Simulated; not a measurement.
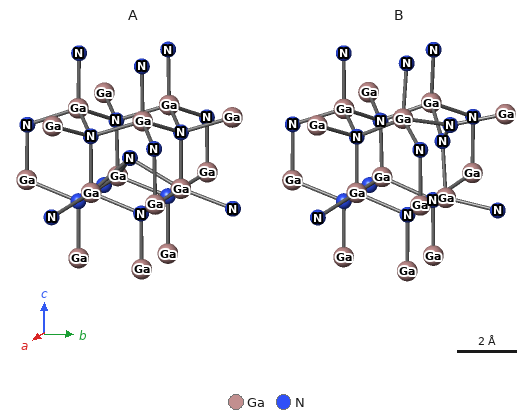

Two geometries of a defect cell of composition Ga48N49 (cell charge +1), drawn at one scale. One is the start of a relaxation, the other its converged end. Style: ball-and-stick. Shown: the atoms within 4.2 Å of the atom that moves most (axes of the cell of the calculation (origin shifted)), slightly off an axis.

Method: DFT, PBEsol, PAW, plane waves. Settings: plane-wave cutoff 420 eV; k-point mesh 1 × 1 × 1; mesh shifted by (0.25, 0.25, 0.25); collinear spin; atoms relaxed in a fixed cell; force threshold 0.03 eV/Å; at most 80 steps.

> Which geometry has the lower energy?

Structure B is the relaxed one. Over 12 geometry steps the energy falls by 5.233 eV per cell of the calculation. Largest force component: 1.2 eV/Å at the start, 0.0051 eV/Å at the end. The atom that moves furthest is an N atom (1.71 Å along [−1 3 1]). Largest moves by element: N 1.71 Å, Ga 0.37 Å. The lattice vectors keep their values. Near-neighbour distances that change, for instance: Ga–N 2.073 → 3.561 Å, Ga–N 2.048 → 3.215 Å, N–N 2.092 → 1.266 Å, Ga–N 1.963 → 2.723 Å. New bonds form, among them: Ga–N (2.46 → 1.94 Å), N–N (2.09 → 1.27 Å). Bonds break, among them: Ga–N (1.96 → 2.67 Å), Ga–N (1.96 → 2.72 Å), Ga–N (2.05 → 3.21 Å), Ga–N (2.07 → 3.56 Å). Among the angles between lasting bonds that change: N–Ga–N 170.3° → 106.7°, N–Ga–N 74.3° → 106.1°, Ga–N–Ga 110.2° → 136.9°.

Limits of the set-up: the cell is charged, on a uniform background, and energies carry no finite-size correction.

Timing: the PBEsol relaxation behind this (97 atoms in its input) took 15 s of wall time on one NVIDIA GB200 GPU, with 8 threads of Arm Neoverse V2. The command was `dft run in.yaml --threads 8 --pin off --max-ram 118750MiB --runs-dir r --events-out ev --progress --plain --backend cuda --devices 0, --max-vram 170GiB`. The host was shared, so the time is rough. The program was a development build.
